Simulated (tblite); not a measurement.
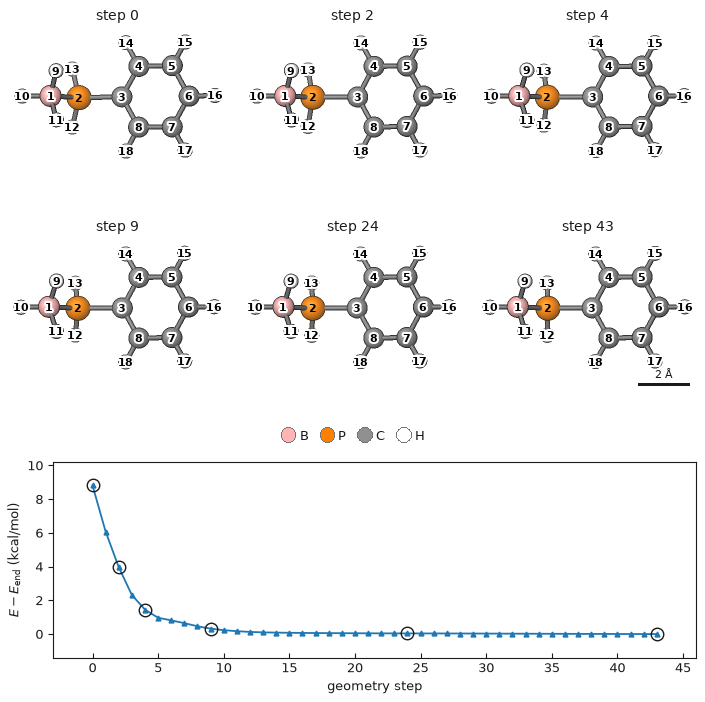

Frames of a relaxation of C₆H₁₀BP, marked on the history of the run. A ball-and-stick model, seen face on.

Method: GFN2-xTB geometry optimisation, gas phase in tblite 0.8.0. 

**What happens along the run?**

Over 43 geometry steps the energy falls by 8.81 kcal/mol. H13 moves most after the best rigid fit: 0.23 Å. Largest moves by element: H 0.23 Å, B 0.14 Å, P 0.12 Å, C 0.04 Å. Near-neighbour distances that change, for instance: P2–C3 1.775 → 1.807 Å, P2–H13 1.423 → 1.391 Å, C6–C7 1.403 → 1.386 Å, C4–C5 1.398 → 1.383 Å. Among the angles between lasting bonds that change: H12–P2–H13 109.3° → 96.6°, B1–P2–H13 108.6° → 120.4°, B1–P2–H12 109.7° → 120.3°. From step 0 to 2: P2 moves most (0.06 Å), energy −4.85 kcal/mol. From step 2 to 4: H atoms move most (0.07 Å), energy −2.51 kcal/mol. From step 4 to 9: H atoms move most (0.08 Å), energy −1.13 kcal/mol. From step 9 to 24: H atoms move most (0.06 Å), energy −0.28 kcal/mol. From step 24 to 43: H16 moves most (0.07 Å), energy −0.04 kcal/mol.

```
step  E − E(0), kcal/mol
   0                0.00
   1               -2.74
   2               -4.85
   3               -6.50
   4               -7.37
   5               -7.85
   6               -8.00
   7               -8.17
   8               -8.35
   9               -8.49
  10               -8.58
  12               -8.69
  13               -8.71
  15               -8.74
  17               -8.75
  19               -8.76
  20               -8.77
  22               -8.77
  24               -8.78
  26               -8.78
  27               -8.78
  29               -8.78
  31               -8.79
  33               -8.79
  34               -8.80
  36               -8.80
  38               -8.81
  40               -8.81
  41               -8.81
  43               -8.81
```

Timing: the GFN2-xTB geometry optimisation behind this (18 atoms in its input) took 0.28 s (wall time) on one thread of Arm Neoverse V1, with a peak memory of 0.18 GiB. The host was shared with other jobs, which can slow a run.
